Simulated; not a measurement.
## Electronic structure of Ga₂SbP₃ in real space

The calculation's input:

```
crystal:
  lattice:
    - [4.14665586, 0.0, 0.0]
    - [-2.07332793, 3.59110931, 0.0]
    - [0.0, 0.0, 10.25578575]
  atoms:
    - { symbol: Ga, position: [0.33333333, 0.66666667, 0.67902339] }
    - { symbol: Ga, position: [0.66666667, 0.33333333, 0.32097661] }
    - { symbol: Sb, position: [0.0, 0.0, 0.0] }
    - { symbol: P, position: [0.33333333, 0.66666667, 0.1429916] }
    - { symbol: P, position: [0.66666667, 0.33333333, 0.8570084] }
    - { symbol: P, position: [0.0, 0.0, 0.5] }
kpoints:
  mp_grid: { grid: [6, 6, 2] }
hamiltonian:
  xc: pbesol
scf:
  occupations: { method: fermi_dirac, width: 0.03 }
relax:
  f_tol: 0.01
  cell: {}
  max_steps: 120
output:
  write_density: true
  write_potential: true
  elf: true
  volumetric_format: npy
```

Command:

```sh
dft run input.yaml --threads 2 --pin off --max-ram 29491MiB --backend cpu --events-out ev --progress --plain --runs-dir out
```

Below, planes, directions and counts refer to the conventional cell (a = 3.72 Å, b = 3.72 Å, c = 9.03 Å, α = 90.00°, β = 90.00°, γ = 120.00°).

The fields are those of the relaxed geometry.

Space group P-3m1; a cell that goes back to a database of computed crystals (as listed there, or changed since), not necessarily the ambient phase; started from the K2NaCl3-164 prototype, which need not be the ambient phase.

All numbers below come from DFT, PBEsol, plane waves, PAW.

The density is the valence pseudo-density of a PAW calculation; it isn't the true density close to the nuclei.

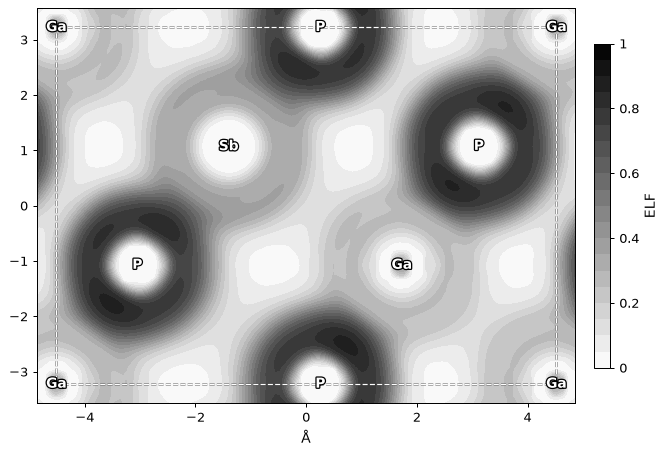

Figure 1. ELF on the (110) plane of the conventional cell.

Interpret the plot.

Answer.
- The section cuts through Ga, Sb and P sites.
- Ga–P (2.56 Å): the ELF peaks at about 0.85 in the valence shell of P, 0.9 Å from its nucleus, and is about 0.65 at the midpoint.
- Sb–P (2.71 Å): the ELF peaks at about 0.85 in the valence shell of P, 0.8 Å from its nucleus, and is about 0.60 at the midpoint.

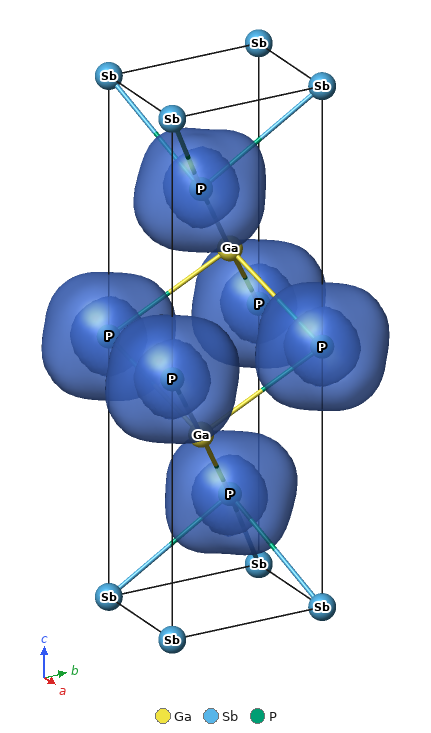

Figure 2. Isosurface of the ELF at 0.7 (blue), seen slightly off an axis. Core shells and regions of very low density are left out. Sticks mark near contacts.

Describe the localisation domains.

Answer. The surface consists of three regions wrapped around P (the valence shell of each), counted in one cell of 6 atoms. Any copies at cell faces, edges or corners count once.

The PBEsol relaxation behind this (6 atoms in its input) took 20 s on 2 threads of AMD EPYC 7R13 (Zen 3), with a peak memory of 0.61 GiB. The host was shared, so the time is rough. The program was a development build.
